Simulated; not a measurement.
GaOs12: several calculations on one system

**1. Relaxation**

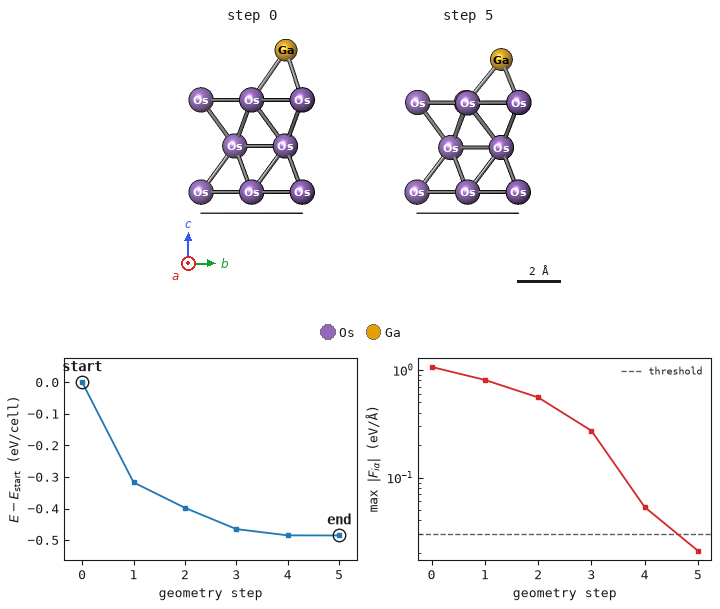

First and last geometry of a constrained relaxation of a slab of composition GaOs$_{12}$, with the history of the run. The picture is a ball-and-stick view of the cell of the calculation, outlined in the plane, without the vacuum, seen along the a axis.

It is Ga on Os(0001), set down by a guess. The run was meant to prepare an end point of a later path (adatom hop) calculation, from a guessed geometry; whether the relaxed structure still is that end point isn't judged here. 4 atoms are held fixed.

Computed with DFT PBE-D3(BJ), scalar-relativistic, plane waves, PAW.

Input file:
```yaml
crystal:
  lattice:
    - [5.48, 0.0, 0.0]
    - [2.74, 4.745819, 0.0]
    - [0.0, 0.0, 16.32646]
  atoms:
    - { symbol: Os, position: [0.0, 0.0, 0.0612503] }
    - { symbol: Os, position: [0.5, 0.0, 0.0612503] }
    - { symbol: Os, position: [0.0, 0.5, 0.0612503] }
    - { symbol: Os, position: [0.5, 0.5, 0.0612503] }
    - { symbol: Os, position: [-0.1666667, 0.3333333, 0.1937487] }
    - { symbol: Os, position: [0.3333333, 0.3333333, 0.1937487] }
    - { symbol: Os, position: [-0.1666667, 0.8333333, 0.1937487] }
    - { symbol: Os, position: [0.3333333, 0.8333333, 0.1937487] }
    - { symbol: Os, position: [0.0, 0.0, 0.3262471] }
    - { symbol: Os, position: [0.5, 0.0, 0.3262471] }
    - { symbol: Os, position: [0.0, 0.5, 0.3262471] }
    - { symbol: Os, position: [0.5, 0.5, 0.3262471] }
    - { symbol: Ga, position: [0.3627913, 0.8389315, 0.4689602] }
basis:
  ecutwfc: 420.0
kpoints:
  mp_grid: { grid: [4, 4, 1] }
hamiltonian:
  xc: pbe
  dispersion: d3bj
scf:
  occupations: { method: fermi_dirac, width: 0.1 }
  lower_state_search: "off"
relax:
  f_tol: 0.03
  max_steps: 60
  adjacent_minimum: "off"
  constraints: [{ sites: [0, 1, 2, 3] }]
output:
  write_density: true
  write_potential: true
  elf: true
  volumetric_format: npy
```

Launched with:
```bash
dft run input.yaml --threads 4 --pin off --max-ram 10240MiB --backend cpu --events-out ev --progress --plain --runs-dir out
```

**What do the curves and the structures tell?**

It converged. After 5 geometry steps the energy has fallen by 0.485 eV per cell of the calculation. The largest force component left free by the constraints goes from 1.1 to 0.021 eV/Å. The largest move is that of Ga13, 0.47 Å at 22° to the normal (−c side). Largest moves by element: Ga 0.47 Å, Os 0.15 Å. The cell stays as it was. Among the contacts that change: Os9–Ga13 2.899 → 2.602 Å, Os12–Ga13 2.837 → 2.600 Å, Os10–Ga13 2.727 → 2.600 Å, Os10–Os12 2.740 → 2.843 Å. Bond angles that change, for instance: Os9–Ga13–Os12 57.1° → 66.3°, Os9–Ga13–Os10 58.2° → 66.3°, Os10–Ga13–Os12 59.0° → 66.3°. Cost: 31 s on 4 threads of Intel(R) Xeon(R) 6975P-C (Granite Rapids), on a shared host, peak memory 1.7 GiB.

Limits of the set-up: the periodic images lie only 5.5 Å apart, so the values are limited by the cell's size.

**2. Relaxation**

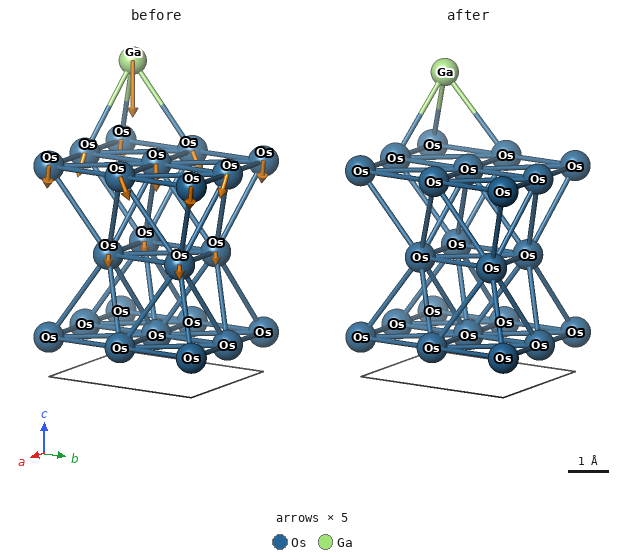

The structure of a slab of composition GaOs₁₂ before (left) and after (right) a constrained relaxation, at one scale. The orange arrows give the displacements, magnified 5 times.

A ball-and-stick model of the cell of the calculation, outlined in the plane, without the vacuum, seen slightly off an axis.

It is Ga on Os(0001), set down by a guess. The run was meant to prepare an end point of a later path (adatom hop) calculation, from a guessed geometry; whether the relaxed structure still is that end point isn't judged here. 4 atoms are held fixed.

Method: DFT PBE-D3(BJ), scalar-relativistic, plane waves, PAW. Settings: plane-wave cutoff 420 eV; k-point mesh 4 × 4 × 1; occupations fermi dirac; smearing width 0.1 eV; no spin polarisation; atoms relaxed in a fixed cell; force threshold 0.03 eV/Å; at most 60 steps.

### Describe what moved and what it gained.

Over 5 geometry steps the energy falls by 0.372 eV per cell of the calculation. Largest force component left free by the constraints: 1.3 eV/Å at the start, 0.0047 eV/Å at the end. The largest move is that of the Ga atom, 0.29 Å along the normal (−c). By element the largest moves are Ga 0.29 Å, Os 0.15 Å. The cell doesn't change. Some distances before and after: Ga–Os 2.718 → 2.612 Å, Os–Os 2.740 → 2.654 Å, Os–Os 2.740 → 2.826 Å, Os–Os 2.680 → 2.615 Å. Bond angles that change, for instance: Os–Ga–Os 60.5° → 65.5°. Cost: 11 s on 4 threads of Intel(R) Xeon(R) 6975P-C (Granite Rapids), with other jobs on the host, peak memory 1.2 GiB.

Limits of the set-up: the periodic images lie only 5.5 Å apart, so the values are limited by the cell's size.

**3. Path**

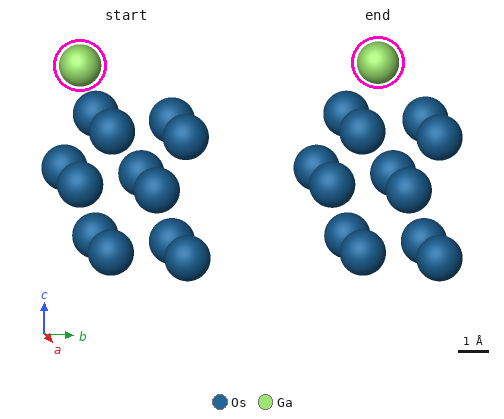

The two relaxed end points of a path for Ga on Os(0001) (13 atoms in the cell). A spheres-only model of the simulation cell, with the vacuum cut short (origin moved), seen slightly off an axis. The moving atom is ringed, with any periodic copies.

These are results of DFT PBE-D3(BJ), scalar-relativistic, plane waves, PAW, not measurements.

Input file:
```yaml
crystal:
  lattice:
    - [5.48, 0.0, 0.0]
    - [2.74, 4.745819, 0.0]
    - [0.0, 0.0, 16.32646]
  atoms:
    - { symbol: Os, position: [0.0, 0.0, 0.0612503] }
    - { symbol: Os, position: [0.5, 0.0, 0.0612503] }
    - { symbol: Os, position: [0.0, 0.5, 0.0612503] }
    - { symbol: Os, position: [0.5, 0.5, 0.0612503] }
    - { symbol: Os, position: [-0.16628832, 0.3338778, 0.18922412] }
    - { symbol: Os, position: [0.33242466, 0.33379562, 0.18919967] }
    - { symbol: Os, position: [-0.16627778, 0.83240478, 0.1892078] }
    - { symbol: Os, position: [0.3333587, 0.83331296, 0.18938558] }
    - { symbol: Os, position: [-0.01254166, 0.00626515, 0.31858084] }
    - { symbol: Os, position: [0.50622443, 0.00630131, 0.31857926] }
    - { symbol: Os, position: [-8.434e-05, 0.50002569, 0.3172061] }
    - { symbol: Os, position: [0.50619425, 0.48754169, 0.31858127] }
    - { symbol: Ga, position: [0.33368466, 0.83317757, 0.44212737] }
basis:
  ecutwfc: 420.0
kpoints:
  mp_grid: { grid: [4, 4, 1] }
hamiltonian:
  xc: pbe
  dispersion: d3bj
scf:
  occupations: { method: fermi_dirac, width: 0.1 }
  lower_state_search: "off"
neb:
  images: 5
  f_tol: 0.03
  initial_path: idpp
  max_iterations: 77
  constraints: [{ sites: [0, 1, 2, 3] }]
  final_atoms:
    - { symbol: Os, position: [0.0, 0.0, 0.06125026] }
    - { symbol: Os, position: [0.5, 0.0, 0.06125026] }
    - { symbol: Os, position: [-1.0e-08, 0.50000002, 0.06125026] }
    - { symbol: Os, position: [0.49999998, 0.50000001, 0.06125026] }
    - { symbol: Os, position: [-0.16652263, 0.33326132, 0.18923334] }
    - { symbol: Os, position: [0.3332613, 0.33326132, 0.18923334] }
    - { symbol: Os, position: [-0.16666668, 0.83333335, 0.18877988] }
    - { symbol: Os, position: [0.33326129, 0.8334774, 0.18923334] }
    - { symbol: Os, position: [-0.0052583, -0.0052583, 0.31882897] }
    - { symbol: Os, position: [0.51051659, -0.0052583, 0.31882897] }
    - { symbol: Os, position: [-0.00525831, 0.51051662, 0.31882897] }
    - { symbol: Os, position: [0.49999998, 0.50000001, 0.31735134] }
    - { symbol: Ga, position: [0.16666664, 1.16666669, 0.44378052] }
  order_check: true
```

Launched with:
```bash
dft run input.yaml --threads 4 --pin off --max-ram 10240MiB --backend cpu --events-out ev --progress --plain --runs-dir out
```

**What barrier does the band find between them, and by what path?**

Forward barrier 0.090 eV, backward barrier 0.055 eV, with image 3 at the top; the reaction energy is +0.034 eV. The Ga atom travels furthest, 1.58 Å from end to end, on a path that bends up to 0.10 Å away from the straight line. At the highest image its nearest neighbour (Os) is 2.57 Å away, against 2.60 Å at the start. The band converged in 6 iterations, with a climbing image at the top.

Energies of the converged images:

```tsv
image	path (Å)	E (eV)
0	0.00	0.000
1	0.32	0.040
2	0.65	0.081
3	0.97	0.090
4	1.19	0.078
5	1.40	0.050
6	1.61	0.034
```

The geometry at the top of the path:

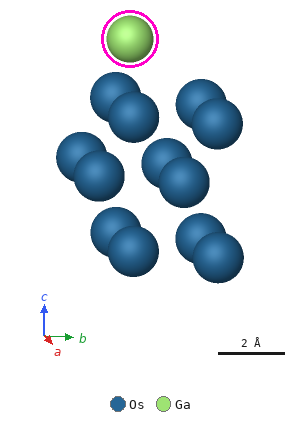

Limits of the set-up: the periodic images lie only 5.5 Å apart, so the values are limited by the cell's size.
